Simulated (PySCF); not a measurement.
**Atomic calculation, with input and output: Pa**

System: Pa, configuration 1s2 2s2 2p6 3s2 3p6 3d10 4s2 4p6 4d10 4f14 5s2 5p6 5d10 5f1 6s2 6p6 6d2 7s2, multiplicity 4.
Method: unrestricted TPSS, cc-pVDZ-X2C, spin-free X2C-1e, Gaussian nucleus (PySCF).

**Input file**
```python
from pyscf import gto, scf, dft, mp, cc
import basis_set_exchange as bse
mol = gto.M(atom="Pa 0 0 0", charge=0, spin=3, symmetry="D2h",
            basis=gto.basis.parse(bse.get_basis("cc-pVDZ-X2C", elements=["Pa"], fmt="nwchem")),
            nucmod="G")
mf = dft.UKS(mol, xc="TPSS").sfx2c1e()
mf.irrep_nelec = {'Ag': (14, 13), 'B1g': (4, 3), 'B2g': (3, 3), 'B3g': (3, 3), 'Au': (1, 1), 'B1u': (8, 7), 'B2u': (7, 7), 'B3u': (7, 7)}
mf.kernel()
```

The script is an equivalent of what the driver set up; the driver started from orbitals of its own, so the log can be shorter than this script's would be, and it computed the properties (radii, ⟨L²⟩, response) afterwards. It held the occupations shell by shell, which the script's counts by irreducible representation don't always enforce.

**The program's output (extracts)**
```
damping factor = 0
level_shift factor = 0
DIIS = <class 'pyscf.scf.diis.CDIIS'>
diis_start_cycle = 1
diis_space = 10
diis_damp = 0
SCF conv_tol = 1e-09
SCF conv_tol_grad = None
number electrons alpha = 47  beta = 44
XC functionals = TPSS
    J. Tao, J. P. Perdew, V. N. Staroverov, and G. E. Scuseria.,  Phys. Rev. Lett. 91, 146401 (2003)
    J. P. Perdew, J. Tao, V. N. Staroverov, and G. E. Scuseria.,  J. Chem. Phys. 120, 6898 (2004)
    J. Tao, J. P. Perdew, V. N. Staroverov, and G. E. Scuseria.,  Phys. Rev. Lett. 91, 146401 (2003)
    J. P. Perdew, J. Tao, V. N. Staroverov, and G. E. Scuseria.,  J. Chem. Phys. 120, 6898 (2004)
cycle= 1 E= -27209.4755503838  delta_E= -0.0139  |g|= 0.0549  |ddm|= 0.934
cycle= 2 E= -27209.4761318169  delta_E= -0.000581  |g|= 0.0256  |ddm|= 0.142
cycle= 3 E= -27209.4764104581  delta_E= -0.000279  |g|= 0.0134  |ddm|= 0.119
cycle= 4 E= -27209.4764630514  delta_E= -5.26e-05  |g|= 0.000613  |ddm|= 0.0304
cycle= 5 E= -27209.4764637607  delta_E= -7.09e-07  |g|= 0.000167  |ddm|= 0.00393
cycle= 6 E= -27209.476463923  delta_E= -1.62e-07  |g|= 4.09e-05  |ddm|= 0.00262
cycle= 7 E= -27209.4764639292  delta_E= -6.14e-09  |g|= 7.68e-06  |ddm|= 0.00058
cycle= 8 E= -27209.4764639292  delta_E=    0  |g|= 4.57e-07  |ddm|= 5.36e-05
converged SCF energy = -27209.4764639292  <S^2> = 3.7542573  2S+1 = 4.0021281
```

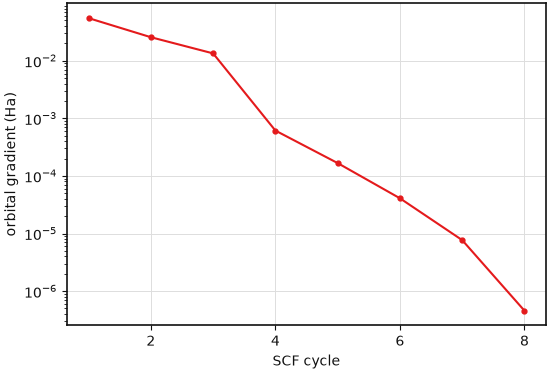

*Convergence: orbital gradient against the SCF cycle.*

The residual falls at every step. It goes from 0.055 to 4.6×10⁻⁷ in 8 steps.

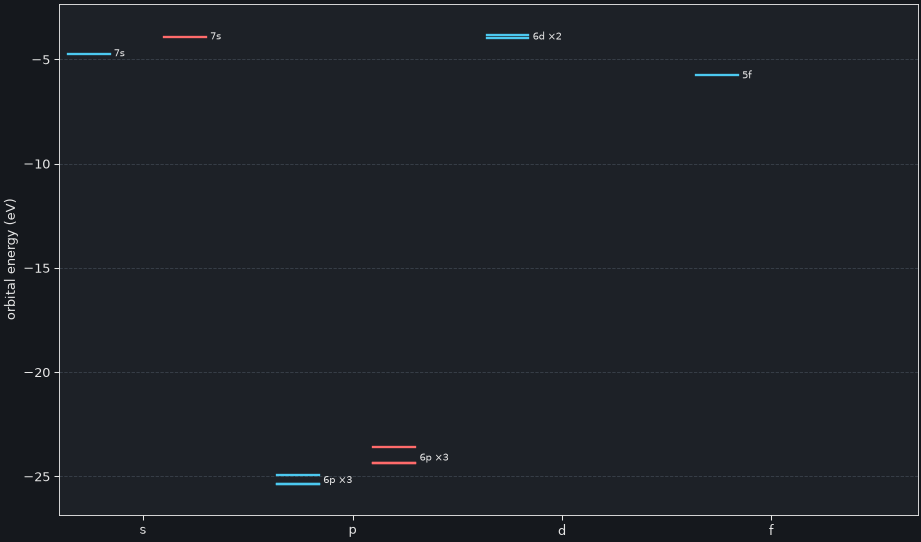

*Orbital energies of the mean field, from the top down to −25.3 eV, by angular momentum, α spin at the left of each column and β at the right; ×n counts the orbitals under one label. Empty levels that the record names by l alone aren't drawn.*

The highest filled orbital is 6d α at −3.83 eV, the lowest empty one f α at −5.62 eV.

**Results in brief**

| quantity | value |
| --- | --- |
| outcome | converged |
| total energy | −27209.4765 hartree |
| ⟨S²⟩ | 3.754 |
| ⟨L²⟩ | 24.07 |
| SCF iterations | 8 |
| hardware | 1 CPU thread, shared host |
| CPU time | 6.8 s (integrals apart) |

**Notes**

The driver held the occupations shell by shell, and empty f levels lie below the filled 6d. This is not the ground configuration of the species. ⟨L²⟩ departs from that of the intended term, so the determinant mixes terms.
